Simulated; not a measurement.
Single-point calculation of LiSc₂

System: LiSc₂ (P-3m1, 3 atoms in the cell).
Method: DFT PBE, scalar-relativistic, plane waves, PAW, no spin polarisation.

The structure was made by a generator, so it may or may not be a known phase. Figures and captions count atoms from 1; the log counts them from 0 in places.

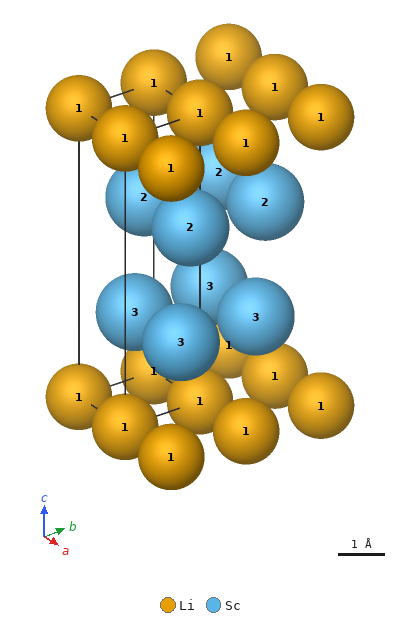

Figure 1. The input geometry (spheres-only view of the cell of the calculation, repeated 2 × 2 × 1, seen slightly off an axis; atoms are numbered from 1 in the order of the input). An atom can appear more than once, as a periodic image.

Input file:
```yaml
crystal:
  lattice:
    - [2.69474554, 0.0, 0.0]
    - [-1.34737277, 2.3337181, 0.0]
    - [0.0, 0.0, 6.60075157]
  atoms:
    - { symbol: Li, position: [0.0, 0.0, 0.0] }
    - { symbol: Sc, position: [0.33333333, 0.66666667, 0.66666667] }
    - { symbol: Sc, position: [0.66666667, 0.33333333, 0.33333333] }
basis:
  ecutwfc: 420
kpoints:
  mp_grid: { grid: [6, 6, 4] }
hamiltonian:
  xc: pbe
scf:
  occupations: { method: gaussian, width: 0.1 }
  lower_state_search: "off"
output:
  forces: true
  stress: true
  eigenvalues: true
```

Hardware: 1 thread of Intel Xeon @ 2.50GHz (Skylake/Cascade Lake), 189 GiB of memory available, shared host.

Launch command:
```bash
dft run input.yaml --threads 1 --pin off --max-ram 2560MiB --backend cpu --events-out ev --progress --plain --runs-dir out
```

The program's output:
```
Engine: dft, x86_64-unknown-linux-gnu
Pseudopotentials: kind: paw
Pseudopotential: Li, paw, valence charge 3, recommended cutoff 420 eV (normal), Li.paw
Pseudopotential: Sc, paw, valence charge 11, recommended cutoff 420 eV (normal), Sc.paw
Functional definition: PBE
  parameter kappa = 0.804
  parameter beta = 0.06672455060314922
  exchange = pbe_x(kappa = kappa, mu = beta*pi^2/3)
  correlation = pbe_c(beta = beta)
Crystal: 3 atoms, lattice volume = 41.511 Å³
Basis set: ecut = 420 eV, 845 PW (Γ), exchange–correlation on 40×40×90 points (8 copies of the dense FFT grid, shifted against one another)
Bands: 17, of which v1, the nominal top of the filled ones, is band 13 counted from 1 (12 counted from 0)
Symmetry: 12 space group operations
Space group: P-3m1 (ITA 164), of the structure as read, at distance tolerance 3.5e-5 Å
k-points: 24 of 144
Non-local potential: Li, projectors of the file, l = 0: 3, l = 1: 2, l = 2: 1
Non-local potential: Sc, projectors of the file, l = 0: 3, l = 1: 2, l = 2: 3, l = 3: 1
PAW form: soft (Blöchl's): semilocal exchange-correlation on the pseudo side does not see the compensation charge
PAW one-centre angular grid: Li, 110 points (default); XC on 64 Gauss nodes
PAW one-centre angular grid: Sc, 590 points (default); XC on 64 Gauss nodes
Initial density: superposition of atomic densities (neutral atoms: chi_scale 0, normalization atom), corrected by the library's trained network
Initial wavefunctions: pseudopotential atomic-orbital guess
Functional: x = pbe(κ = 0.804, μ = 0.2195149727645171), c = pbe(β = 0.06672455060314922)
SCF iter   1: F=—  HF=-4473.128848 eV  |F-HF|=—  |Δ(HF+E_count)|=         —  Δρ=7.87e-3  dr2=5.39e-2  ethr=1.77e-3  ⟨swp⟩=4.2  Hψ=1637  notcnv=0
preconditioner: auto → none  [insulator: Δε(μ)=0.165 eV  Ē_g=3.239 eV  σ=0.100 eV  W_gap=0.66  n_scr=4 (ndim 8)  ℏωp=15.2 eV  f_vac=0.000  D(μ)=2.98/eV (n_scr^D=36)  ε∞_Penn≈23.2]
SCF iter   2: F=—  HF=-4473.133805 eV  |F-HF|=—  |Δ(HF+E_count)|=   4.96e-3  Δρ=6.27e-3  dr2=1.06e-1  ethr=2.16e-4  ⟨swp⟩=2.0  Hψ=761  notcnv=0  defer=6
SCF iter   3: F=—  HF=-4473.121221 eV  |F-HF|=—  |Δ(HF+E_count)|=   1.26e-2  Δρ=2.76e-3  dr2=2.81e-3  ethr=2.16e-4  ⟨swp⟩=2.0  Hψ=553  notcnv=0  defer=6
SCF iter   4: F=—  HF=-4473.121339 eV  |F-HF|=—  |Δ(HF+E_count)|=   1.18e-4  Δρ=7.15e-4  dr2=8.49e-5  ethr=1.12e-5  ⟨swp⟩=1.8  Hψ=460  notcnv=0  defer=6
SCF iter   5: F=—  HF=-4473.121382 eV  |F-HF|=—  |Δ(HF+E_count)|=   4.29e-5  Δρ=8.41e-5  dr2=1.28e-6  ethr=3.40e-7  ⟨swp⟩=2.0  Hψ=469  notcnv=0  defer=6
SCF iter   6: F=-4473.121383 eV  HF=-4473.121383 eV  |F-HF|=3.63e-10  |Δ(HF+E_count)|=   8.50e-7  Δρ=1.11e-5  dr2=3.21e-8  ethr=4.00e-10  ⟨swp⟩=5.6  Hψ=1841  notcnv=0
SCF 1 converged in 6 iterations: F = -4473.121383 eV  dr2 = 3.21e-8
  greatest PAW one-centre occupation: 1.000 electrons in one spin orbital (limit 2), on the Li atom at site 0 (counted from 0), in its partial waves of l = 0
```

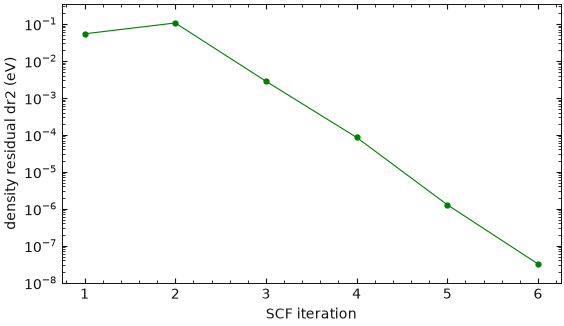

Figure 2. Convergence of the self-consistent field: density residual dr2 against the SCF iteration. The residual falls almost steadily, with no more than small rises.

```
SCF converged after 6 iterations
Free energy (F): -4473.121383 eV
Harris-Foulkes:  -4473.121383 eV  (|F-HF|=3.63e-10)
Internal energy: -4473.106596 eV  (E = F + TS)
E sigma→0 (E₀):  -4473.113989 eV
Entropy (-TS):   -0.014787 eV (-4.929 meV/atom)
Fermi energy:    12.641106 eV
--- Per-component energies (eV) ---
  E_band       = -299.332672
  E_kinetic    = 566.941818
  E_local      = -1897.796986  (includes V_loc(G=0)·N_el)
  E_nonlocal   = 143.958878
  E_hartree    = 710.467295
  E_xc         = -225.925083
  E_vxc        = -281.143024  (∫ρ·V_xc dr)
  E_paw        = -1936.968586  (= ΣΔE_a)
  E_vpaw       = -252.226386  (= ΣTr[D̂ρ^β])
  E_aug_tail   = 0.000036  (compensation charges beyond the density's cutoff)
  E_ewald      = -1833.783968
  E_smearing   = -0.014787  (= −TS)
  E_closure    = 0.000000  (closes the sum)
  Σ components = -4473.121383   (vs F -4473.121383, Δ=0.00e0)
--- Forces (eV/Å), atoms counted from 1 ---
  atom   1  Li     0.00000000     0.00000000     0.00000000
  atom   2  Sc     0.00000000    -0.00000000     1.51782636
  atom   3  Sc    -0.00000000     0.00000000    -1.51782636
  max |Σ_I F_I| component: 4.63e-18 eV/Å
--- Stress (GPa, compression-positive) ---
       46.156493      -0.000000       0.000000
       -0.000000      46.156493       0.000000
        0.000000      -0.000000      40.963876
  P = ⅓ Tr σ = 44.4256 GPa (444.256 kbar)
--- Band table (eV; the first three rows and the last of 24) ---
  k-point 0: bands = ["-35.8207", "-35.5364", "-32.6957", "-14.9655", "-13.8300", "-13.5372", "-13.5372", "-13.4056", "-13.4056", "7.6713", "9.7729", "11.3447", "12.9551", "14.5085", "14.8951", "14.8951", "15.1985"]
  k-point 1: bands = ["-35.8199", "-35.5373", "-32.6955", "-14.9655", "-13.8303", "-13.5371", "-13.5371", "-13.4056", "-13.4056", "7.8578", "9.4106", "11.2164", "13.3992", "14.5118", "14.8966", "14.8966", "15.1910"]
  k-point 2: bands = ["-35.8191", "-35.5383", "-32.6954", "-14.9654", "-13.8306", "-13.5371", "-13.5371", "-13.4056", "-13.4056", "8.1681", "8.9370", "11.1529", "13.7619", "14.5323", "14.8983", "14.8983", "15.1833"]
  k-point 23: bands = ["-35.2576", "-35.2576", "-32.6374", "-14.8629", "-14.8230", "-14.8230", "-14.4976", "-13.9032", "-13.9032", "11.6272", "12.4640", "12.4640", "13.2221", "13.3604", "13.3604", "13.7999", "16.6331"]
```

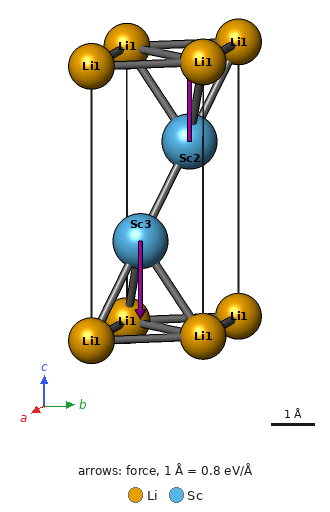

Figure 3. Forces on the atoms as pink arrows (ball-and-stick view of the cell of the calculation, seen slightly off an axis; atoms are numbered from 1 in the order of the input). The largest act on Sc2, Sc3 (1.52 eV/Å). The geometry is not a stationary point of this energy.

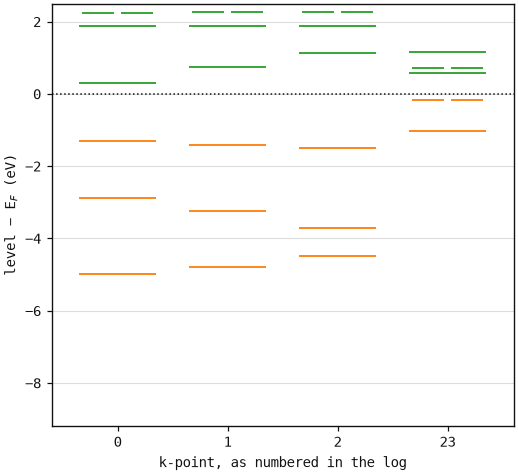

Figure 4. Kohn–Sham levels near the Fermi level (dotted) at the few k-points that the log prints; levels within 0.02 eV of each other stand side by side. The system is metallic on the full mesh.

Key numbers:

```csv
quantity,value
outcome,converged
space group (tolerance 0.01 Å),P-3m1 (164)
electrons treated,25
free energy,−4473.1214 eV
Fermi energy,12.641 eV
gap on the k-point mesh,none (metallic)
pressure,44.43 GPa
largest force (length of the vector),1.518 eV/Å
wall time,2.8 s
peak memory,0.33 GiB
```

The cell is under a pressure of 44 GPa at this level, so it is not at its equilibrium volume.
